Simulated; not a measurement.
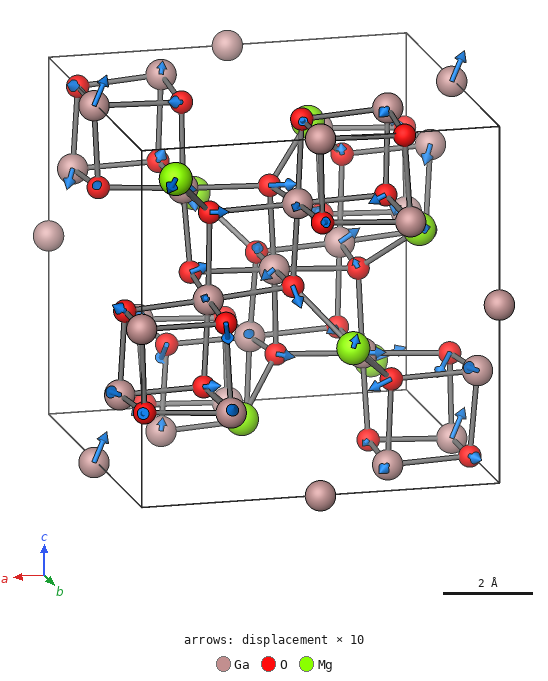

A relaxation of a defect cell of composition Ga₁₆O₃₂Mg₇ (cell charge −2). The starting structure is drawn; blue arrows show the displacements, 10 times their true length.

A ball-and-stick model of the cell of the calculation, seen from a free direction.

The calculation used DFT, PBEsol, PAW, plane waves. Settings: plane-wave cutoff 420 eV; k-point mesh 1 × 1 × 1; mesh shifted by (0.25, 0.25, 0.25); collinear spin; atoms relaxed in a fixed cell; force threshold 0.03 eV/Å; at most 80 steps.

Question: What did the optimiser do to the structure, and how much energy did it gain?

Answer: Over 3 geometry steps the energy falls by 1.298 eV per cell of the calculation. Largest force component: 1.9 eV/Å at the start, 0.014 eV/Å at the end. The atom that moves furthest is an O atom (0.11 Å along [3 −3 2]). By element the largest moves are O 0.11 Å, Mg 0.09 Å, Ga 0.08 Å. The cell stays as it was. Near-neighbour distances that change, for instance: Ga–O 2.046 → 1.925 Å, Ga–O 2.019 → 1.925 Å, Ga–O 2.092 → 2.007 Å, Ga–O 2.061 → 1.988 Å. Bond angles that change, for instance: O–Ga–O 93.7° → 98.8°, Ga–O–Ga 97.0° → 91.9°, Ga–O–Ga 93.5° → 98.5°. The program noted that the starting moments weren't kept. The run took 3.3 s on 1 × NVIDIA GB200 with 8 threads of Arm Neoverse-V2, peak memory 1.9 GiB.

Limits of the set-up: the periodic images lie only 8.4 Å apart, so the values are limited by the cell's size; the cell is charged, on a uniform background, and energies carry no finite-size correction.
